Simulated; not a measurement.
# Amorphous La₂O₃: distribution of bond angles

Amorphous La₂O₃ at 6.02 g/cm³. The cell comes from a melt at 5000 K, run with the pair potential of Pedone and co-workers (2006) and cooled to 300 K at 20 K/ps; then La took the place of Nd. After that the atoms were relaxed with r²SCAN in the fixed cell. At this density r²SCAN finds a pressure of −2.2 GPa: the cell would rather shrink.

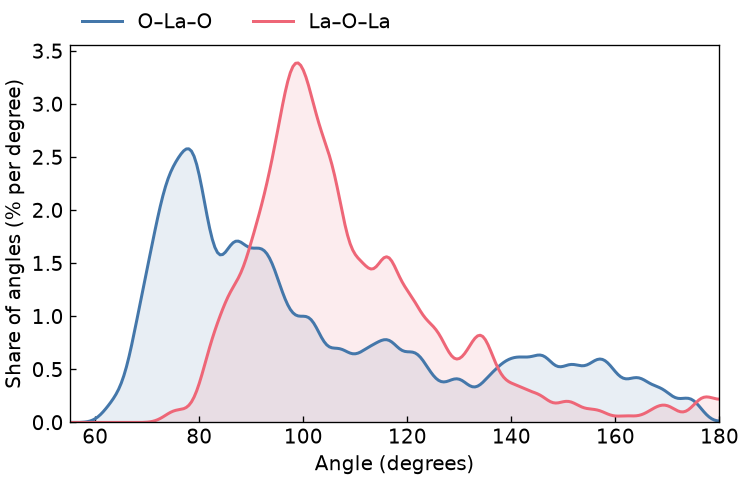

The O–La–O angles average 103.0° with a standard deviation of 29.5°; 25 of the 38 La atoms have six neighbours, 8 seven, 4 five and 1 eight, counted to 3.3 Å. The La–O–La angles average 108.5° with a standard deviation of 19.0°. The curves are smoothed by 2°.

Unless a measurement is named, the values are calculated.

The run (relaxation of atoms, r2SCAN, La2O3, 95 atoms, k-mesh 1×1×1, cutoff 500 eV) took 8.4 min on 4 threads of Intel Xeon 6975P-C (Granite Rapids), shared host.
